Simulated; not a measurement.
Single-point calculation of NiPt$_{2}$Si$_{3}$

System: NiPt$_{2}$Si$_{3}$ (12 atoms in the cell).
Method: DFT, PBE, plane waves, PAW, Ueff = 8 eV on Pt d, no spin polarisation.

The structure was made by a generator, so it may or may not be a known phase.

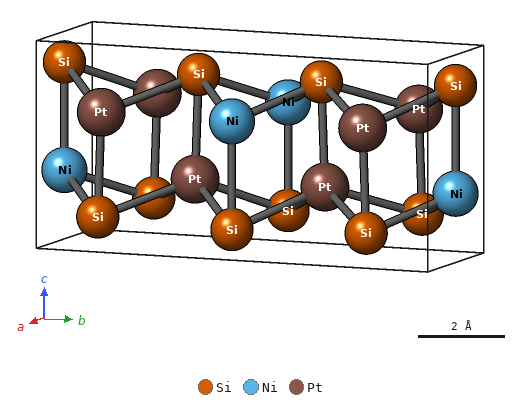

*The structure as given in the input (ball-and-stick view of the cell of the calculation, seen slightly off an axis). An atom can appear more than once, as a periodic image.*

Input file:
```yaml
crystal:
  lattice:
    - [3.38349826, 0.0, 0.0]
    - [0.0, 9.9714837237, 0.0]
    - [0.0, 0.0, 4.9263612178]
  atoms:
    - { symbol: Si, position: [0.5, 0.3430360704, 0.8307364266] }
    - { symbol: Si, position: [0.5, 0.6569639296, 0.8307364266] }
    - { symbol: Si, position: [0.5, 0.0, 0.8523548383] }
    - { symbol: Si, position: [0.0, 0.1569639296, 0.1692635734] }
    - { symbol: Si, position: [0.0, 0.5, 0.1476451617] }
    - { symbol: Si, position: [0.0, 0.8430360704, 0.1692635734] }
    - { symbol: Ni, position: [0.5, 0.0, 0.3314828905] }
    - { symbol: Ni, position: [0.0, 0.5, 0.6685171095] }
    - { symbol: Pt, position: [0.5, 0.3340992105, 0.3255512342] }
    - { symbol: Pt, position: [0.5, 0.6659007895, 0.3255512342] }
    - { symbol: Pt, position: [0.0, 0.1659007895, 0.6744487658] }
    - { symbol: Pt, position: [0.0, 0.8340992105, 0.6744487658] }
basis:
  ecutwfc: "400 eV"
kpoints:
  mp_grid: { grid: [12, 4, 8] }
hamiltonian:
  xc: pbe
  hubbard: { sites: [{ species: Pt, l: d, u_eff: 8.0 }], double_counting: amf }
scf:
  occupations: { method: gaussian, width: 0.1 }
output:
  forces: true
  eigenvalues: true
  stress: true
```

Machine: 4 threads of Intel Xeon @ 2.50GHz (Skylake/Cascade Lake), 189 GiB of memory available, shared host.

Run as:
```bash
dft run input.yaml --threads 4 --pin off --max-ram 8192MiB --backend cpu --events-out ev --progress --plain --runs-dir out
```

The program's output:
```
Warning: basis.ecutwfc = 400 eV is below the records' recommended 420 eV, and the density's cutoff is lower with it unless basis.ecutrho_ratio is high enough to keep the records' density cutoff: compare with a run at a higher cutoff
Si: projections on atomic orbitals take those of the free atom [Ne] 3s2 3p2, of charge +0.00 (hamiltonian.pseudopotentials.projection_atoms); the dataset's partial waves leave at most 6.1e-8 of an orbital's norm unspanned inside its sphere
Ni: projections on atomic orbitals take those of the free atom [Ne] 3s2 3p6 3d8 4s2, of charge +0.00 (hamiltonian.pseudopotentials.projection_atoms); the dataset's partial waves leave at most 1.6e-6 of an orbital's norm unspanned inside its sphere
Pt: projections on atomic orbitals take those of the free atom [Kr 4d10 4f14] 5s2 5p6 5d9 6s1, of charge +0.00 (hamiltonian.pseudopotentials.projection_atoms); the dataset's partial waves leave at most 9.1e-5 of an orbital's norm unspanned inside its sphere
Engine: dft, x86_64-unknown-linux-gnu
Pseudopotentials: kind: paw
Pseudopotential: Si, paw, valence charge 4, recommended cutoff 420 eV (normal), Si.paw
Pseudopotential: Ni, paw, valence charge 18, recommended cutoff 420 eV (normal), Ni.paw
Pseudopotential: Pt, paw, valence charge 18, recommended cutoff 420 eV (normal), Pt.paw
Functional definition: PBE
  parameter kappa = 0.804
  parameter beta = 0.06672455060314922
  exchange = pbe_x(kappa = kappa, mu = beta*pi^2/3)
  correlation = pbe_c(beta = beta)
Crystal: 12 atoms, lattice volume = 166.208 Å³
Basis set: ecut = 400 eV, 3035 PW (Γ), exchange–correlation on 48×144×72 points (8 copies of the dense FFT grid, shifted against one another)
Bands: 80, of which v1, the nominal top of the filled ones, is band 66 counted from 1 (65 counted from 0)
Symmetry: 8 space group operations
Space group: Pmmn (ITA 59), of the structure as read, at distance tolerance 5.5e-5 Å
k-points: 105 of 384
Non-local potential: Si, projectors of the file, l = 0: 2, l = 1: 2, l = 2: 2
Non-local potential: Ni, projectors of the file, l = 0: 3, l = 1: 2, l = 2: 3, l = 3: 1
Non-local potential: Pt, projectors of the file, l = 0: 3, l = 1: 2, l = 2: 2, l = 3: 1
PAW form: soft (Blöchl's): semilocal exchange-correlation on the pseudo side does not see the compensation charge
PAW one-centre angular grid: Si, 110 points (default); XC on 64 Gauss nodes
PAW one-centre angular grid: Ni, 590 points (default); XC on 64 Gauss nodes
PAW one-centre angular grid: Pt, 590 points (default); XC on 64 Gauss nodes
Initial density: superposition of atomic densities (chi_scale 0.1, normalization cell, long waves of neutral atoms under a Hubbard term (reshape's long-wave potential 0.01 eV rms, cloud 2.60 Å wide))
Initial wavefunctions: pseudopotential atomic-orbital guess
Functional: x = pbe(κ = 0.804, μ = 0.2195149727645171), c = pbe(β = 0.06672455060314922)
SCF iter   1: F=—  HF=-65615.298178 eV  |F-HF|=—  |Δ(HF+E_count)|=         —  Δρ=2.56e-1  dr2=1.53e2  ethr=3.10e-3  ⟨swp⟩=6.8  Hψ=31585  notcnv=0  defer=29
preconditioner: auto → Kerker (q_TF=auto, 2.625 Å⁻¹)  [metal: Δε(μ)=0.001 eV  Ē_g=8.185 eV  σ=0.100 eV  W_gap=0.00  n_scr=54 (ndim 8)  ℏωp=26.4 eV  f_vac=0.000  D(μ)=4.28/eV (n_scr^D=22)]
SCF iter   2: F=—  HF=-65604.418156 eV  |F-HF|=—  |Δ(HF+E_count)|=    1.09e1  Δρ=3.37e-1  dr2=1.22e2  ethr=3.10e-3  ⟨swp⟩=4.0  Hψ=20357  notcnv=0  defer=634
SCF iter   3: F=—  HF=-65595.196231 eV  |F-HF|=—  |Δ(HF+E_count)|=    9.22e0  Δρ=7.34e-2  dr2=1.56e1  ethr=3.10e-3  ⟨swp⟩=4.0  Hψ=20980  notcnv=0  defer=754
SCF iter   4: F=—  HF=-65593.677031 eV  |F-HF|=—  |Δ(HF+E_count)|=    1.52e0  Δρ=3.14e-2  dr2=3.91e0  ethr=3.10e-3  ⟨swp⟩=2.2  Hψ=10493  notcnv=0  defer=661
SCF iter   5: F=—  HF=-65593.106484 eV  |F-HF|=—  |Δ(HF+E_count)|=   5.71e-1  Δρ=2.89e-2  dr2=8.86e-1  ethr=2.97e-3  ⟨swp⟩=2.9  Hψ=11157  notcnv=0  defer=661
SCF iter   6: F=—  HF=-65593.037376 eV  |F-HF|=—  |Δ(HF+E_count)|=   6.91e-2  Δρ=3.04e-3  dr2=2.32e-2  ethr=6.71e-4  ⟨swp⟩=2.1  Hψ=10389  notcnv=0  defer=671
SCF iter   7: F=—  HF=-65593.033847 eV  |F-HF|=—  |Δ(HF+E_count)|=   3.53e-3  Δρ=1.15e-3  dr2=4.87e-3  ethr=1.76e-5  ⟨swp⟩=2.1  Hψ=11762  notcnv=0  defer=671
SCF iter   8: F=—  HF=-65593.033184 eV  |F-HF|=—  |Δ(HF+E_count)|=   6.63e-4  Δρ=5.11e-4  dr2=3.30e-4  ethr=3.69e-6  ⟨swp⟩=2.2  Hψ=10383  notcnv=0  defer=671
SCF iter   9: F=—  HF=-65593.033144 eV  |F-HF|=—  |Δ(HF+E_count)|=   4.02e-5  Δρ=2.14e-4  dr2=6.33e-5  ethr=2.50e-7  ⟨swp⟩=2.0  Hψ=12357  notcnv=0  defer=671
SCF iter  10: F=—  HF=-65593.033133 eV  |F-HF|=—  |Δ(HF+E_count)|=   1.13e-5  Δρ=1.24e-4  dr2=2.24e-5  ethr=4.80e-8  ⟨swp⟩=1.0  Hψ=7756  notcnv=0  defer=671
SCF iter  11: F=—  HF=-65593.033131 eV  |F-HF|=—  |Δ(HF+E_count)|=   1.83e-6  Δρ=1.20e-5  dr2=2.51e-7  ethr=1.70e-8  ⟨swp⟩=1.9  Hψ=8362  notcnv=0  defer=671
SCF iter  12: F=-65593.033131 eV  HF=-65593.033131 eV  |F-HF|=7.22e-8  |Δ(HF+E_count)|=   2.86e-8  Δρ=7.62e-6  dr2=7.05e-8  ethr=7.58e-11  ⟨swp⟩=11.6  Hψ=40713  notcnv=0
SCF 1 converged in 12 iterations: F = -65593.033131 eV  dr2 = 7.05e-8
  greatest PAW one-centre occupation: 1.001 electrons in one spin orbital (limit 2), on the Ni atom at site 7 (counted from 0), in its partial waves of l = 1
```

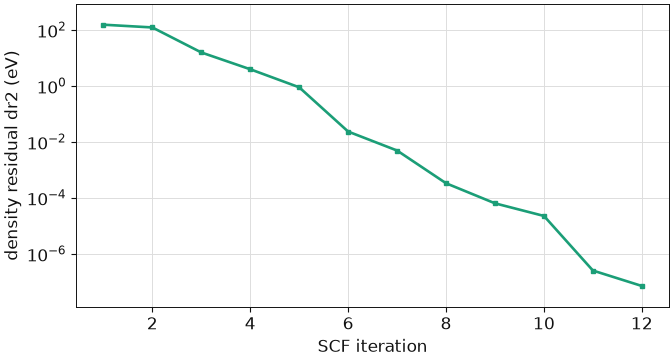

*Convergence of the self-consistent field: density residual dr2 against the SCF iteration.*

The residual falls at every step.

```
SCF converged after 12 iterations
Free energy (F): -65593.033131 eV
Harris-Foulkes:  -65593.033131 eV  (|F-HF|=7.22e-8)
Internal energy: -65593.020052 eV  (E = F + TS)
E sigma→0 (E₀):  -65593.026591 eV
Entropy (-TS):   -0.013079 eV (-1.090 meV/atom)
Fermi energy:    17.210094 eV
--- Per-component energies (eV) ---
  E_band       = -1436.476132
  E_kinetic    = 3380.481230
  E_local      = -17590.647967  (includes V_loc(G=0)·N_el)
  E_nonlocal   = 2215.771181
  E_hartree    = 7257.400555
  E_xc         = -1559.557367
  E_vxc        = -1726.694230  (∫ρ·V_xc dr)
  E_hubbard    = -0.465053  (on-site DFT+U / exact-exchange correction)
  E_vhub       = -0.930105  (the Hubbard potential's part of the band-sum identity)
  E_paw        = -44155.612350  (= ΣΔE_a)
  E_vpaw       = -2229.225193  (= ΣTr[D̂ρ^β])
  E_aug_tail   = 0.002503  (compensation charges beyond the density's cutoff)
  E_ewald      = -15140.392783
  E_smearing   = -0.013079  (= −TS)
  E_closure    = -0.000000  (closes the sum)
  Σ components = -65593.033131   (vs F -65593.033131, Δ=0.00e0)
DFT+U double counting: amf (around mean field; hamiltonian.hubbard.double_counting)
--- Forces (eV/Å), atoms counted from 1 ---
  atom   1  Si     0.00000000     0.03441867    -0.02608224
  atom   2  Si     0.00000000    -0.03441867    -0.02608224
  atom   3  Si     0.00000000     0.00000000    -0.06036031
  atom   4  Si     0.00000000    -0.03441867     0.02608224
  atom   5  Si     0.00000000     0.00000000     0.06036031
  atom   6  Si     0.00000000     0.03441867     0.02608224
  atom   7  Ni     0.00000000     0.00000000    -0.01770363
  atom   8  Ni     0.00000000     0.00000000     0.01770363
  atom   9  Pt     0.00000000     0.00229849    -0.05311433
  atom  10  Pt     0.00000000    -0.00229849    -0.05311433
  atom  11  Pt     0.00000000    -0.00229849     0.05311433
  atom  12  Pt     0.00000000     0.00229849     0.05311433
  max |Σ_I F_I| component: 1.39e-17 eV/Å
--- Stress (GPa, compression-positive) ---
        0.560554       0.000000       0.000000
        0.000000       0.555015       0.000000
        0.000000       0.000000      -0.720707
  P = ⅓ Tr σ = 0.1316 GPa (1.316 kbar)
--- Band table (eV; the first three rows and the last of 105) ---
  k-point 0: bands = ["-86.7898", "-86.7898", "-82.5456", "-82.5453", "-82.5408", "-82.5406", "-47.2687", "-47.2687", "-47.1968", "-47.1968", "-47.1264", "-47.1264", "-36.9313", "-36.9278", "-36.8703", "-36.8686", "-36.7428", "-36.7383", "-36.7370", "-36.7297", "-36.7285", "-36.7136", "-36.7016", "-36.7003", "3.5955", "5.0663", "5.1165", "7.9243", "7.9391", "8.5903", "9.7692", "10.0810", "10.2546", "10.6809", "10.7897", "11.0076", "11.7785", "11.8340", "12.1251", "12.2266", "12.2464", "12.3964", "12.5020", "12.5097", "12.5613", "12.6029", "13.0763", "13.0791", "13.2200", "13.3242", "13.7206", "13.8721", "13.9843", "14.0907", "14.2340", "14.3337", "14.3447", "14.4136", "14.5850", "14.7279", "14.7298", "14.7620", "15.0753", "15.2665", "15.3418", "16.1414", "16.5349", "18.7914", "18.9225", "19.0000", "19.0306", "19.0928", "19.4050", "19.7196", "21.4981", "21.5128", "21.6261", "21.6611", "22.0845", "22.3201"]
  k-point 1: bands = ["-86.7898", "-86.7898", "-82.5455", "-82.5453", "-82.5408", "-82.5405", "-47.2687", "-47.2687", "-47.1968", "-47.1968", "-47.1264", "-47.1264", "-36.9312", "-36.9278", "-36.8706", "-36.8690", "-36.7427", "-36.7383", "-36.7370", "-36.7298", "-36.7284", "-36.7137", "-36.7017", "-36.7004", "3.6940", "5.1346", "5.2217", "7.7458", "7.9932", "8.5978", "9.6034", "9.7007", "10.3779", "10.5812", "10.6456", "11.1413", "11.7416", "11.7884", "11.9091", "12.0759", "12.2606", "12.2982", "12.3859", "12.4121", "12.5601", "12.6092", "13.1182", "13.1774", "13.1847", "13.2203", "13.7582", "13.9483", "13.9504", "14.1485", "14.2134", "14.3454", "14.3455", "14.3837", "14.5706", "14.6364", "14.7526", "14.9755", "15.3149", "15.5802", "15.7464", "16.4004", "16.7827", "18.2599", "18.7262", "19.0212", "19.1963", "19.2353", "20.1583", "20.2695", "21.3300", "21.3989", "21.4523", "21.6917", "22.0801", "22.0898"]
  k-point 2: bands = ["-86.7898", "-86.7898", "-82.5455", "-82.5452", "-82.5408", "-82.5405", "-47.2687", "-47.2687", "-47.1968", "-47.1968", "-47.1264", "-47.1264", "-36.9311", "-36.9276", "-36.8714", "-36.8697", "-36.7423", "-36.7382", "-36.7369", "-36.7300", "-36.7280", "-36.7139", "-36.7018", "-36.7005", "3.9760", "5.3196", "5.5251", "7.2009", "8.1099", "8.5144", "9.2003", "9.3106", "10.1291", "10.5861", "10.6651", "11.2039", "11.2234", "11.6447", "11.6668", "11.9783", "12.1228", "12.1358", "12.2320", "12.3035", "12.6377", "12.6962", "13.0368", "13.1002", "13.1354", "13.3446", "13.8557", "13.9915", "13.9966", "14.0002", "14.3350", "14.3648", "14.3716", "14.4170", "14.6135", "14.6908", "14.7322", "15.0181", "15.7239", "15.8795", "16.6836", "17.0499", "17.4158", "18.7590", "18.8896", "19.0125", "19.1892", "19.5043", "20.7732", "20.8150", "20.8401", "21.4697", "21.4955", "21.7518", "21.8619", "22.0934"]
  k-point 104: bands = ["-86.7896", "-86.7896", "-82.5426", "-82.5426", "-82.5423", "-82.5423", "-47.2685", "-47.2685", "-47.1996", "-47.1996", "-47.1262", "-47.1262", "-36.9023", "-36.9023", "-36.9001", "-36.9001", "-36.7528", "-36.7528", "-36.7490", "-36.7490", "-36.7210", "-36.7210", "-36.7114", "-36.7114", "7.5785", "7.5785", "7.6032", "7.6032", "8.6820", "8.6820", "9.1357", "9.1357", "9.8639", "9.8639", "9.8922", "9.8922", "10.9102", "10.9102", "11.3169", "11.3169", "11.6222", "11.6222", "11.7714", "11.7714", "12.5933", "12.5933", "12.8219", "12.8219", "13.2619", "13.2619", "13.8071", "13.8071", "14.1112", "14.1112", "14.2812", "14.2812", "14.4474", "14.4474", "14.8741", "14.8741", "15.0563", "15.0563", "15.1324", "15.1324", "15.1659", "15.1659", "17.1667", "17.1667", "17.8560", "17.8560", "18.5715", "18.5715", "19.4764", "19.4764", "21.6160", "21.6160", "22.2194", "22.2194", "23.1180", "23.1180"]
Occupation matrices written to [file]
```

Results in brief:

```csv
quantity,value
outcome,converged
space group (tolerance 0.01 Å),Pmmn (59)
electrons treated,132
free energy,−65593.0331 eV
Fermi energy,17.210 eV
gap on the k-point mesh,none (metallic)
pressure,0.13 GPa
largest force (length of the vector),0.060 eV/Å
wall time,72 s (CPU time 4.5 min)
peak memory,1.9 GiB
```

Remarks:

Settings chosen away from the usual ones: basis.ecutwfc set to 400 eV (from 420); hamiltonian.hubbard set to {"sites": [{"species": "Pt", "l": "d", "u_eff": 8.0}], "double_counting": "amf"}. These settings are looser than, or depart from, a standard set-up, so the numbers are not reference values for this system. The program warns: the cutoff is below the recommended one. The run has no spin polarisation, so a magnetic state may lie lower. Spin–orbit coupling is left out, which matters for Pt.
